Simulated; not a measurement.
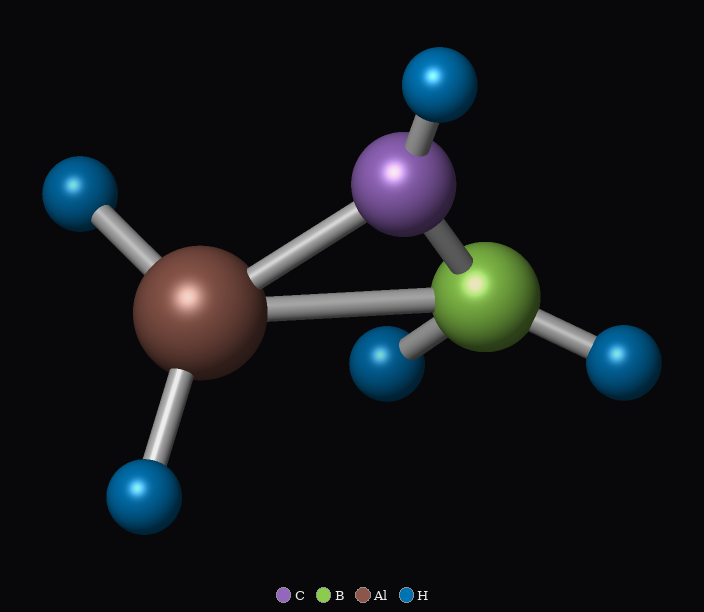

State: neutral, doublet. The geometry was computed by an optimisation with PBE-D4/def2-SVP. No frequency run is at hand to confirm it as a minimum. Level of theory: UKS PBE-D4/def2-SVP.

### Estimate the dipole moment.

0.68 D.

### Estimate the dispersion correction.

−12.0 kJ/mol.

### What is the ⟨S²⟩ of the determinant?

0.753.

The run behind this (8 atoms in its input) took 21 s of wall time on 2 threads of Arm Neoverse V1. The host was shared with other jobs. The program was a development build.
